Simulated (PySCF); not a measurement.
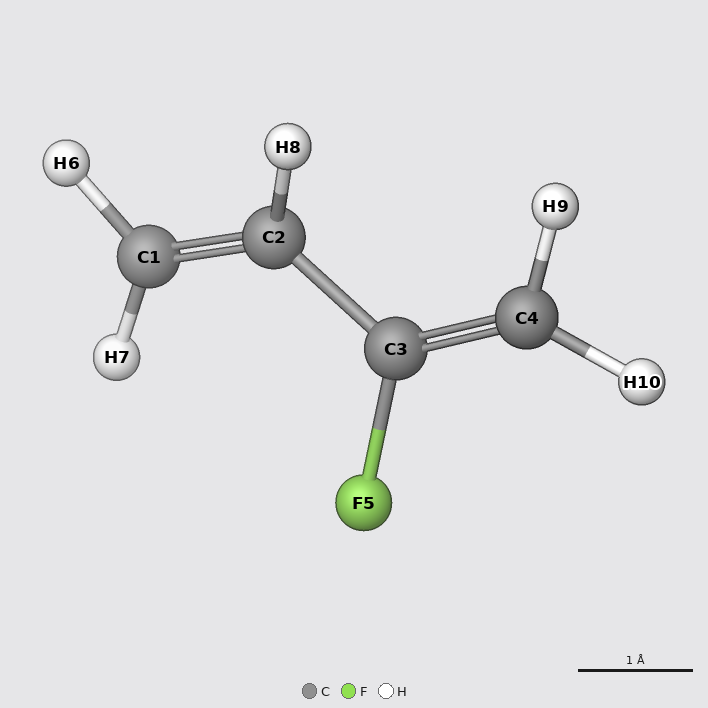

Orthographic view with a scale bar. Geometry: a frame of a GFN2-xTB molecular-dynamics simulation, not a minimum.

Reconstruct the coordinates (Å) as seen: x to the right, y up, z towards the viewer, origin at the mean of the atomic positions.

```xyz
10
C4H5F
C   -1.67   0.31  -0.82
C   -0.56   0.48  -0.13
C    0.51  -0.50   0.09
C    1.67  -0.23   0.73
F    0.23  -1.86  -0.45
H   -2.39   1.13  -0.67
H   -1.95  -0.58  -1.33
H   -0.44   1.28   0.73
H    1.92   0.75   1.06
H    2.68  -0.79   0.80
```

Time and hardware: the PBE0/pcSseg-1 NMR shielding run behind this (10 atoms in its input) took 15 s on one thread (processor not recorded).
